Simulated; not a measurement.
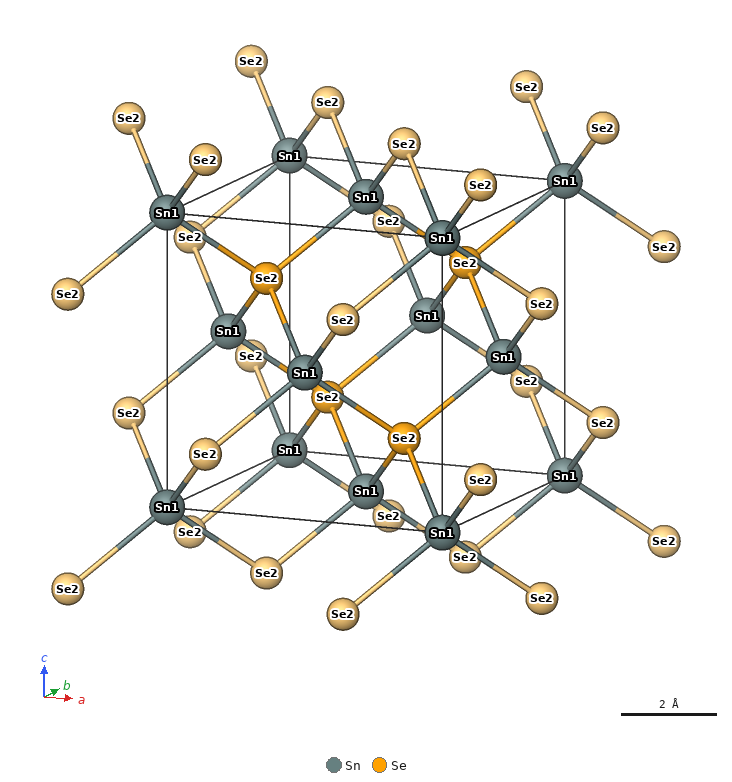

*The structure (ball-and-stick view of the cell 4 times as large as that of the calculation, set on its symmetry axes, seen slightly off an axis; neighbours outside the cell are drawn fainter; atoms are numbered from 1 in the order of the input). An atom can appear more than once, as a periodic image.*

Near neighbours in the periodic cell (some may lie outside the picture): Sn has 4 Se at 2.77 Å; Se has 4 Sn at 2.77 Å.

## Single-point calculation, with input and output: SnSe

- system: SnSe (2 atoms in the cell)
- method: DFT PBE0, scalar-relativistic, plane waves, PAW, no spin polarisation

Figures and captions count atoms from 1; the log counts them from 0 in places.

Input file
```yaml
crystal:
  lattice:
    - [0.0, 3.2001370721, 3.2001370721]
    - [3.2001370721, 0.0, 3.2001370721]
    - [3.2001370721, 3.2001370721, 0.0]
  atoms:
    - { symbol: Sn, position: [0.0, 0.0, 0.0] }
    - { symbol: Se, position: [0.25, 0.25, 0.25] }
basis:
  ecutwfc: 420
kpoints:
  mp_grid: { grid: [6, 6, 6] }
hamiltonian:
  xc: pbe0
scf:
  occupations: { method: gaussian, width: 0.05 }
output:
  forces: true
  stress: true
  eigenvalues: true
```

Hardware: 4 threads of Arm Neoverse V2, 24 GiB of memory available, shared host.

Command:
```bash
dft run input.yaml --threads 4 --pin off --max-ram 12288MiB --backend cpu --events-out ev --progress --plain --runs-dir out
```

Log
```
Warning: output.stress: scf.convergence.dr2_threshold = 1e-7 eV (the SCF's general default) is looser than the 2e-10 eV advised for a printed stress (1e-10 eV for each atom of the cell: 2). What an SCF threshold leaves in a stress goes as its square root, and in the free energy as the threshold itself, and one threshold admits the most on a small cell: of the crystals measured, under no hybrid functional and no lock of the moments, on runs that ended without the residual-converged pass, on stresses that held no estimate of that error, the worst erred by over 100 MPa in a component at 1e-7 eV an atom and by under 5 at 1e-10. Set scf.convergence.dr2_threshold to 2e-10 eV or tighter. The threshold is an SCF's pass mark: one that does not reach it within its budget of iterations ends unconverged, or closes short of it on a stop that the run arms, and scf.convergence.dr2_threshold's page says what that costs each kind of run
Warning: output.stress: scf.exx.energy_threshold = 1e-6 eV is looser than the 2e-8 eV advised for a stress under a hybrid functional (1e-8 eV for each atom of the cell: 2). Every SCF of the exchange loop can meet its threshold on dr2 while the loop round them stops early: no threshold on dr2 bounds what that leaves in the stress. Set scf.exx.energy_threshold to 2e-8 eV or tighter. The threshold is the loop's pass mark: a loop that does not reach it within its budget of cycles ends unconverged, and scf.exx.energy_threshold's page has the law
Engine: dft, aarch64-unknown-linux-gnu
Pseudopotentials: kind: paw
Pseudopotential: Sn, paw, valence charge 14, recommended cutoff 420 eV (normal), Sn.paw
Pseudopotential: Se, paw, valence charge 16, recommended cutoff 420 eV (normal), Se.paw
Functional definition: PBE0
  parameter a = 0.25
  parameter kappa = 0.804
  parameter beta = 0.06672455060314922
  exchange = (1 - a)*pbe_x(kappa = kappa, mu = beta*pi^2/3) + a*exact_x
  correlation = pbe_c(beta = beta)
Crystal: 2 atoms, lattice volume = 65.544 Å³
Basis set: ecut = 420 eV, 1243 PW (Γ), exchange–correlation on 64×64×64 points (8 copies of the dense FFT grid, shifted against one another)
Bands: 19, of which v1, the nominal top of the filled ones, is band 15 counted from 1 (14 counted from 0)
Symmetry: 24 space group operations
Space group: F-43m (ITA 216), of the structure as read, at distance tolerance 4.0e-5 Å
k-points: 16 of 216 (time reversal used)
Non-local potential: Sn, projectors of the file, l = 0: 2, l = 1: 2, l = 2: 2, l = 3: 2
Non-local potential: Se, projectors of the file, l = 0: 2, l = 1: 2, l = 2: 3, l = 3: 1
PAW form: soft (Blöchl's): semilocal exchange-correlation on the pseudo side does not see the compensation charge
PAW frozen core: Sn, regenerated for the run's functional, and the local potential with it (the file was generated under x = pbe(κ = 0.804, μ = 0.2195149727645171), c = pbe(β = 0.06672455060314922))
PAW frozen core: Se, regenerated for the run's functional, and the local potential with it (the file was generated under x = pbe(κ = 0.804, μ = 0.2195149727645171), c = pbe(β = 0.06672455060314922))
PAW one-centre angular grid: Sn, 590 points (default); XC on 64 Gauss nodes
PAW one-centre angular grid: Se, 590 points (default); XC on 64 Gauss nodes
Initial density: superposition of atomic densities (neutral atoms: chi_scale 0, normalization atom), corrected by the library's trained network
Initial wavefunctions: pseudopotential atomic-orbital guess
Functional: x = pbe(κ = 0.804, μ = 0.2195149727645171), c = pbe(β = 0.06672455060314922), warm-up for x = 0.75 pbe(κ = 0.804, μ = 0.2195149727645171) + 0.25 exact, c = pbe(β = 0.06672455060314922)
SCF iter   1: F=—  HF=-11493.458394 eV  |F-HF|=—  |Δ(HF+E_count)|=         —  Δρ=1.01e-3  dr2=4.38e-4  ethr=1.77e-3  ⟨swp⟩=7.8  Hψ=1209  notcnv=0
preconditioner: auto → none  [insulator: Δε(μ)=0.090 eV  Ē_g=17.244 eV  σ=0.050 eV  W_gap=0.71  n_scr=14 (ndim 8)  ℏωp=20.5 eV  f_vac=0.145  D(μ)=1.13/eV (n_scr^D=8)]
SCF iter   2: F=—  HF=-11493.459380 eV  |F-HF|=—  |Δ(HF+E_count)|=   9.86e-4  Δρ=4.71e-4  dr2=9.88e-5  ethr=1.46e-6  ⟨swp⟩=4.9  Hψ=1061  notcnv=0
SCF iter   3: F=—  HF=-11493.459608 eV  |F-HF|=—  |Δ(HF+E_count)|=   2.27e-4  Δρ=1.61e-4  dr2=2.29e-5  ethr=3.29e-7  ⟨swp⟩=3.2  Hψ=631  notcnv=0
iter 4 solved again at ethr=4.98e-9 eV; its pass at ethr=7.63e-8 eV (dr2=1.49e-6 eV) is discarded
SCF iter   4: F=—  HF=-11493.459623 eV  |F-HF|=—  |Δ(HF+E_count)|=   1.54e-5  Δρ=4.69e-5  dr2=1.55e-6  ethr=4.98e-9  ⟨swp⟩=3.1  Hψ=1351  notcnv=0
SCF iter   5: F=—  HF=-11493.459627 eV  |F-HF|=—  |Δ(HF+E_count)|=   3.76e-6  Δρ=1.18e-5  dr2=8.31e-8  ethr=4.98e-9  ⟨swp⟩=3.3  Hψ=633  notcnv=0
SCF iter   6: F=—  HF=-11493.459627 eV  |F-HF|=—  |Δ(HF+E_count)|=   2.89e-7  Δρ=2.93e-6  dr2=6.24e-9  ethr=2.77e-10  ⟨swp⟩=4.6  Hψ=774  notcnv=0
SCF iter   7: F=-11493.459627 eV  HF=-11493.459627 eV  |F-HF|=1.24e-10  |Δ(HF+E_count)|=   8.65e-9  Δρ=5.49e-7  dr2=1.28e-10  ethr=2.08e-11  ⟨swp⟩=4.1  Hψ=919  notcnv=0
SCF 1 converged in 7 iterations: F = -11493.459627 eV  dr2 = 1.28e-10
  greatest PAW one-centre occupation: 1.000 electrons in one spin orbital (limit 2), on the Se atom at site 1 (counted from 0), in its partial waves of l = 2
Initial density: handed on by an earlier stage of this run
Initial wavefunctions: those handed on with the density
Functional: x = 0.75 pbe(κ = 0.804, μ = 0.2195149727645171) + 0.25 exact, c = pbe(β = 0.06672455060314922)
Frozen-core exchange: fock
iter 1 solved again at ethr=6.12e-5 eV; its pass at ethr=1.00e-1 eV (dr2=1.84e-2 eV) is discarded
SCF iter   1: F=—  HF=-11498.009977 eV  |F-HF|=—  |Δ(HF+E_count)|=         —  Δρ=4.26e-3  dr2=3.99e-2  ethr=6.12e-5  ⟨swp⟩=4.6  Hψ=1747  notcnv=0
preconditioner: auto → none  [insulator: Δε(μ)=0.092 eV  Ē_g=9.101 eV  σ=0.050 eV  W_gap=0.71  n_scr=14 (ndim 8)  ℏωp=13.0 eV  f_vac=0.147  D(μ)=1.12/eV (n_scr^D=8)]
SCF iter   2: F=—  HF=-11498.000243 eV  |F-HF|=—  |Δ(HF+E_count)|=   9.73e-3  Δρ=2.34e-3  dr2=3.37e-3  ethr=6.12e-5  ⟨swp⟩=3.0  Hψ=786  notcnv=0
SCF iter   3: F=—  HF=-11497.999344 eV  |F-HF|=—  |Δ(HF+E_count)|=   8.99e-4  Δρ=8.19e-4  dr2=4.21e-3  ethr=1.05e-5  ⟨swp⟩=3.1  Hψ=628  notcnv=0
SCF iter   4: F=—  HF=-11497.999282 eV  |F-HF|=—  |Δ(HF+E_count)|=   6.25e-5  Δρ=2.46e-4  dr2=3.33e-3  ethr=1.08e-6  ⟨swp⟩=2.6  Hψ=557  notcnv=0
SCF iter   5: F=—  HF=-11497.999281 eV  |F-HF|=—  |Δ(HF+E_count)|=   9.07e-7  Δρ=4.67e-5  dr2=5.55e-7  ethr=6.98e-8  ⟨swp⟩=3.7  Hψ=715  notcnv=0
SCF iter   6: F=—  HF=-11497.999281 eV  |F-HF|=—  |Δ(HF+E_count)|=   3.89e-7  Δρ=2.47e-5  dr2=4.18e-7  ethr=1.85e-9  ⟨swp⟩=4.0  Hψ=1113  notcnv=0
SCF iter   7: F=—  HF=-11497.999281 eV  |F-HF|=—  |Δ(HF+E_count)|=   5.30e-7  Δρ=1.44e-5  dr2=1.33e-7  ethr=1.39e-9  ⟨swp⟩=3.0  Hψ=627  notcnv=0
SCF iter   8: F=-11497.999281 eV  HF=-11497.999281 eV  |F-HF|=2.61e-8  |Δ(HF+E_count)|=   1.92e-7  Δρ=4.30e-6  dr2=6.47e-9  ethr=4.42e-10  ⟨swp⟩=3.9  Hψ=831  notcnv=0
SCF 2 converged in 8 iterations: F = -11497.999281 eV  dr2 = 6.47e-9
hybrid outer 1: dexx = +1.540e-2 eV, tail = 8.01e-2 eV
Frozen-core exchange: fock
SCF iter   1: F=—  HF=-11498.023020 eV  |F-HF|=—  |Δ(HF+E_count)|=         —  Δρ=9.95e-4  dr2=2.04e-3  ethr=1.33e-3  ⟨swp⟩=2.0  Hψ=608  notcnv=0
preconditioner: auto → none  [insulator: Δε(μ)=0.469 eV  Ē_g=10.963 eV  σ=0.050 eV  W_gap=0.75  n_scr=14 (ndim 8)  ℏωp=14.3 eV  f_vac=0.152  D(μ)=1.01/eV (n_scr^D=0)]
SCF iter   2: F=—  HF=-11498.022616 eV  |F-HF|=—  |Δ(HF+E_count)|=   4.04e-4  Δρ=2.66e-4  dr2=5.24e-4  ethr=4.78e-6  ⟨swp⟩=3.1  Hψ=628  notcnv=0
SCF iter   3: F=—  HF=-11498.022626 eV  |F-HF|=—  |Δ(HF+E_count)|=   9.85e-6  Δρ=7.56e-5  dr2=4.44e-4  ethr=2.07e-7  ⟨swp⟩=4.0  Hψ=829  notcnv=0
SCF iter   4: F=—  HF=-11498.022623 eV  |F-HF|=—  |Δ(HF+E_count)|=   2.46e-6  Δρ=1.40e-5  dr2=7.49e-8  ethr=1.89e-8  ⟨swp⟩=3.9  Hψ=765  notcnv=0
SCF iter   5: F=—  HF=-11498.022623 eV  |F-HF|=—  |Δ(HF+E_count)|=   2.19e-8  Δρ=4.33e-6  dr2=1.31e-8  ethr=2.50e-10  ⟨swp⟩=4.4  Hψ=889  notcnv=0  defer=1
SCF iter   6: F=-11498.022623 eV  HF=-11498.022623 eV  |F-HF|=5.82e-11  |Δ(HF+E_count)|=   1.88e-9  Δρ=2.95e-7  dr2=5.33e-11  ethr=4.35e-11  ⟨swp⟩=4.0  Hψ=756  notcnv=0
SCF 3 converged in 6 iterations: F = -11498.022623 eV  dr2 = 5.33e-11
  Residual-converged pass: ⟨swp⟩=2.8  Hψ=577  notcnv=0  max |occ|·‖R‖ = 2.4e-6 eV (tolerance 2.4e-6 eV)  dr2=5.47e-11  dr2_onsite=4.34e-11  max |Δocc| = 4.2e-13
hybrid outer 2: dexx = +1.983e-3 eV, tail = 1.59e-3 eV, Δε = 2.85e-1 eV (about 6.86e-2 eV left of the loop's levels)
Frozen-core exchange: fock
SCF iter   1: F=—  HF=-11498.025200 eV  |F-HF|=—  |Δ(HF+E_count)|=         —  Δρ=5.03e-4  dr2=4.72e-3  ethr=1.22e-5  ⟨swp⟩=2.0  Hψ=608  notcnv=0
preconditioner: auto → none  [insulator: Δε(μ)=0.607 eV  Ē_g=11.061 eV  σ=0.050 eV  W_gap=0.60  n_scr=14 (ndim 8)  ℏωp=14.4 eV  f_vac=0.154  D(μ)=1.03/eV (n_scr^D=0)]
SCF iter   2: F=—  HF=-11498.025119 eV  |F-HF|=—  |Δ(HF+E_count)|=   8.03e-5  Δρ=1.38e-4  dr2=3.15e-3  ethr=1.21e-6  ⟨swp⟩=3.2  Hψ=610  notcnv=0
SCF iter   3: F=—  HF=-11498.025120 eV  |F-HF|=—  |Δ(HF+E_count)|=   4.58e-7  Δρ=4.00e-5  dr2=1.26e-6  ethr=3.06e-8  ⟨swp⟩=3.1  Hψ=676  notcnv=0
SCF iter   4: F=—  HF=-11498.025120 eV  |F-HF|=—  |Δ(HF+E_count)|=   3.35e-7  Δρ=6.10e-6  dr2=1.92e-8  ethr=4.19e-9  ⟨swp⟩=3.4  Hψ=712  notcnv=0
SCF iter   5: F=—  HF=-11498.025120 eV  |F-HF|=—  |Δ(HF+E_count)|=   2.17e-8  Δρ=5.72e-6  dr2=2.04e-8  ethr=6.40e-11  ⟨swp⟩=4.1  Hψ=1034  notcnv=0
SCF iter   6: F=-11498.025120 eV  HF=-11498.025120 eV  |F-HF|=5.40e-10  |Δ(HF+E_count)|=   1.40e-8  Δρ=1.04e-6  dr2=4.51e-10  ethr=6.40e-11  ⟨swp⟩=3.7  Hψ=782  notcnv=0
SCF 4 converged in 6 iterations: F = -11498.025120 eV  dr2 = 4.51e-10
  Residual-converged pass: ⟨swp⟩=2.5  Hψ=550  notcnv=0  max |occ|·‖R‖ = 2.2e-6 eV (tolerance 2.4e-6 eV)  dr2=4.27e-10  dr2_onsite=2.84e-10  max |Δocc| = 1.8e-12
hybrid outer 3: dexx = +9.389e-4 eV, tail = 9.22e-3 eV, Δε = 5.74e-2 eV (about 2.44e-1 eV left of the loop's levels), ΔF = 1.11e-16 eV/Å (tail 2.49e-15)
Frozen-core exchange: fock
SCF iter   1: F=—  HF=-11498.028279 eV  |F-HF|=—  |Δ(HF+E_count)|=         —  Δρ=5.41e-4  dr2=8.99e-4  ethr=1.08e-4  ⟨swp⟩=2.0  Hψ=608  notcnv=0
preconditioner: auto → none  [insulator: Δε(μ)=0.194 eV  Ē_g=11.181 eV  σ=0.050 eV  W_gap=0.99  n_scr=14 (ndim 8)  ℏωp=14.5 eV  f_vac=0.157  D(μ)=0.03/eV (n_scr^D=0)]
SCF iter   2: F=—  HF=-11498.028197 eV  |F-HF|=—  |Δ(HF+E_count)|=   8.17e-5  Δρ=1.89e-4  dr2=4.63e-4  ethr=1.38e-6  ⟨swp⟩=3.0  Hψ=600  notcnv=0
SCF iter   3: F=—  HF=-11498.028202 eV  |F-HF|=—  |Δ(HF+E_count)|=   4.63e-6  Δρ=2.45e-5  dr2=4.09e-7  ethr=7.61e-8  ⟨swp⟩=3.4  Hψ=607  notcnv=0
SCF iter   4: F=—  HF=-11498.028202 eV  |F-HF|=—  |Δ(HF+E_count)|=   4.94e-7  Δρ=7.47e-6  dr2=3.18e-8  ethr=1.36e-9  ⟨swp⟩=4.2  Hψ=929  notcnv=0
SCF iter   5: F=—  HF=-11498.028202 eV  |F-HF|=—  |Δ(HF+E_count)|=   1.53e-8  Δρ=5.07e-6  dr2=1.37e-8  ethr=1.06e-10  ⟨swp⟩=4.1  Hψ=896  notcnv=0
SCF iter   6: F=-11498.028202 eV  HF=-11498.028202 eV  |F-HF|=3.10e-9  |Δ(HF+E_count)|=   9.37e-9  Δρ=1.67e-6  dr2=2.06e-9  ethr=4.57e-11  ⟨swp⟩=3.0  Hψ=641  notcnv=0
SCF 5 converged in 6 iterations: F = -11498.028202 eV  dr2 = 2.06e-9
  Residual-converged pass: ⟨swp⟩=2.9  Hψ=699  notcnv=0  max |occ|·‖R‖ = 2.4e-6 eV (tolerance 2.4e-6 eV)  dr2=1.71e-9  dr2_onsite=1.31e-9  max |Δocc| = 2.1e-13
hybrid outer 4: dexx = +2.713e-3 eV, tail = inf eV, Δε = 1.39e-1 eV (about 1.31e-1 eV left of the loop's levels), ΔF = 9.25e-17 eV/Å (tail inf)
Frozen-core exchange: fock
SCF iter   1: F=—  HF=-11498.031053 eV  |F-HF|=—  |Δ(HF+E_count)|=         —  Δρ=1.25e-4  dr2=3.04e-5  ethr=1.77e-5  ⟨swp⟩=2.0  Hψ=608  notcnv=0
preconditioner: auto → none  [insulator: Δε(μ)=0.487 eV  Ē_g=11.181 eV  σ=0.050 eV  W_gap=1.00  n_scr=14 (ndim 8)  ℏωp=14.5 eV  f_vac=0.162  D(μ)=0.00/eV (n_scr^D=0)]
SCF iter   2: F=—  HF=-11498.031049 eV  |F-HF|=—  |Δ(HF+E_count)|=   4.18e-6  Δρ=1.17e-5  dr2=7.49e-6  ethr=6.97e-8  ⟨swp⟩=3.9  Hψ=640  notcnv=0
SCF iter   3: F=—  HF=-11498.031076 eV  |F-HF|=—  |Δ(HF+E_count)|=   2.78e-5  Δρ=3.96e-5  dr2=2.49e-6  ethr=1.81e-10  ⟨swp⟩=4.9  Hψ=1158  notcnv=0
SCF iter   4: F=-11498.031076 eV  HF=-11498.031076 eV  |F-HF|=5.02e-9  |Δ(HF+E_count)|=   4.64e-7  Δρ=4.32e-6  dr2=6.60e-7  ethr=1.81e-10  ⟨swp⟩=4.9  Hψ=804  notcnv=0
SCF 6 stopped early in 4 iterations: F = -11498.031076 eV  dr2 = 6.60e-7
hybrid outer 5: dexx = +3.472e-5 eV, tail = inf eV, Δε = 6.67e-2 eV (about 2.52e-2 eV left of the loop's levels)
Frozen-core exchange: fock
SCF iter   1: F=—  HF=-11498.030934 eV  |F-HF|=—  |Δ(HF+E_count)|=         —  Δρ=2.80e-5  dr2=5.89e-6  ethr=2.29e-8  ⟨swp⟩=2.9  Hψ=628  notcnv=0
preconditioner: auto → none  [insulator: Δε(μ)=0.499 eV  Ē_g=11.180 eV  σ=0.050 eV  W_gap=1.00  n_scr=14 (ndim 8)  ℏωp=14.5 eV  f_vac=0.163  D(μ)=0.00/eV (n_scr^D=0)]
SCF iter   2: F=—  HF=-11498.030934 eV  |F-HF|=—  |Δ(HF+E_count)|=   3.61e-7  Δρ=5.45e-6  dr2=4.94e-6  ethr=3.54e-9  ⟨swp⟩=3.1  Hψ=614  notcnv=0
SCF iter   3: F=—  HF=-11498.031078 eV  |F-HF|=—  |Δ(HF+E_count)|=   1.44e-4  Δρ=1.53e-5  dr2=3.22e-7  ethr=6.36e-11  ⟨swp⟩=4.7  Hψ=1088  notcnv=0
SCF iter   4: F=—  HF=-11498.031078 eV  |F-HF|=—  |Δ(HF+E_count)|=   9.88e-8  Δρ=2.41e-6  dr2=3.07e-8  ethr=6.36e-11  ⟨swp⟩=4.7  Hψ=707  notcnv=0
SCF iter   5: F=-11498.031078 eV  HF=-11498.031078 eV  |F-HF|=2.56e-9  |Δ(HF+E_count)|=   2.07e-7  Δρ=1.81e-6  dr2=5.42e-9  ethr=1.86e-11  ⟨swp⟩=4.1  Hψ=825  notcnv=0
SCF 7 converged in 5 iterations: F = -11498.031078 eV  dr2 = 5.42e-9
  Residual-converged pass: ⟨swp⟩=2.8  Hψ=586  notcnv=0  max |occ|·‖R‖ = 2.4e-6 eV (tolerance 2.4e-6 eV)  dr2=5.42e-9  dr2_onsite=2.18e-10  max |Δocc| = 3.6e-20
```

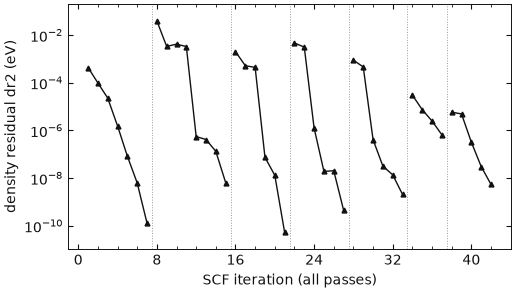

*Convergence of the self-consistent field: density residual dr2 against the SCF iteration. The run starts with a semilocal functional; after that each stretch between dotted lines is one SCF of the hybrid functional between two exact rebuilds of the exchange operator by the outer loop. Early passes are stopped at a loose threshold.*

The 7 passes take 4 to 8 iterations each, 42 in all.

```
hybrid outer 6: dexx = +2.735e-7 eV, tail = 1.72e-8 eV, Δε = 9.17e-4 eV (about 2.13e-4 eV left of the loop's levels)
hybrid SCF converged: 6 outer / 35 inner (+7 warm-up), last move |dexx| = 2.74e-7 eV, tail = 1.72e-8 eV
Stability not checked: this state was not tested for a lower state beside it, because the functional holds exact exchange (a hybrid, or Hartree-Fock), whose exchange loop this test does not read (fock_operator; see scf.lower_state_search)
Free energy (F): -11498.031078 eV
Frozen-core exchange: fock
Harris-Foulkes:  -11498.031078 eV  (|F-HF|=2.56e-9)
Internal energy: -11498.031078 eV  (E = F + TS)
E sigma→0 (E₀):  -11498.031078 eV
Fermi energy:    7.111046 eV
--- Per-component energies (eV) ---
  E_band       = -625.017491
  E_kinetic    = 304.938670
  E_local      = -3915.610497  (includes V_loc(G=0)·N_el)
  E_nonlocal   = -630.315038
  E_hartree    = 2013.983670
  E_xc         = -374.369383
  E_vxc        = -151.394338  (∫ρ·V_xc dr)
  E_exx        = -116.794305  (= α·E_x^exact, valence–valence)
  E_paw        = -6043.646798  (= ΣΔE_a)
  E_vpaw       = -27.017711  (= ΣTr[D̂ρ^β])
  E_aug_tail   = -0.000579  (compensation charges beyond the density's cutoff)
  E_ewald      = -2735.393574
  E_core_change = -0.823244  (= ΣΔE_core)
  E_smearing   = -0.000000  (= −TS)
  E_closure    = 0.000000  (closes the sum)
  Σ components = -11498.031078   (vs F -11498.031078, Δ=0.00e0)
--- Forces (eV/Å), atoms counted from 1 ---
  atom   1  Sn    -0.00000000     0.00000000     0.00000000
  atom   2  Se     0.00000000    -0.00000000     0.00000000
  max |Σ_I F_I| component: 2.59e-16 eV/Å
--- Stress (GPa, compression-positive) ---
        7.208113       0.000000      -0.000000
        0.000000       7.208113       0.000000
       -0.000000       0.000000       7.208113
  P = ⅓ Tr σ = 7.2081 GPa (72.081 kbar)
--- Band table (eV; the first three rows and the last of 16) ---
  k-point 0: bands = ["-45.1969", "-45.1969", "-45.1969", "-45.1930", "-45.1930", "-17.4213", "-17.4213", "-17.4213", "-17.3850", "-17.3850", "-8.9990", "1.3740", "3.6019", "3.6019", "3.6019", "9.2628", "9.2628", "9.2628", "12.8935"]
  k-point 1: bands = ["-45.1969", "-45.1969", "-45.1969", "-45.1930", "-45.1930", "-17.4233", "-17.4195", "-17.4195", "-17.3850", "-17.3850", "-8.8370", "0.2187", "3.3941", "3.3941", "4.2399", "9.3412", "9.6089", "9.6089", "14.0268"]
  k-point 2: bands = ["-45.1969", "-45.1969", "-45.1969", "-45.1929", "-45.1929", "-17.4274", "-17.4161", "-17.4161", "-17.3847", "-17.3847", "-8.4631", "-1.3013", "3.0473", "3.0473", "4.3598", "10.0551", "10.0551", "10.6715", "14.2597"]
  k-point 15: bands = ["-45.1969", "-45.1969", "-45.1969", "-45.1929", "-45.1929", "-17.4367", "-17.4105", "-17.4066", "-17.3885", "-17.3825", "-7.9546", "-2.2134", "1.6124", "1.7339", "6.8588", "8.5603", "11.2325", "12.2918", "13.8998"]
```

Results in brief

```json
{"quantity": "outcome", "value": "converged"}
{"quantity": "space group (tolerance 0.01 Å)", "value": "F-43m (216)"}
{"quantity": "electrons treated", "value": "30"}
{"quantity": "free energy", "value": "−11498.0311 eV"}
{"quantity": "Fermi energy", "value": "7.111 eV"}
{"quantity": "gap on the k-point mesh", "value": "0.50 eV"}
{"quantity": "pressure", "value": "7.21 GPa"}
{"quantity": "largest force (length of the vector)", "value": "under 0.001 eV/Å"}
{"quantity": "wall time", "value": "29 s (CPU time 1.8 min)"}
{"quantity": "peak memory", "value": "2 GiB"}
```

Notes

Warnings of the run: the exchange loop's threshold is looser than advised for the stress; the SCF threshold is looser than advised for the printed stress. The cell is under a pressure of 7.2 GPa at this level, so it is not at its equilibrium volume.
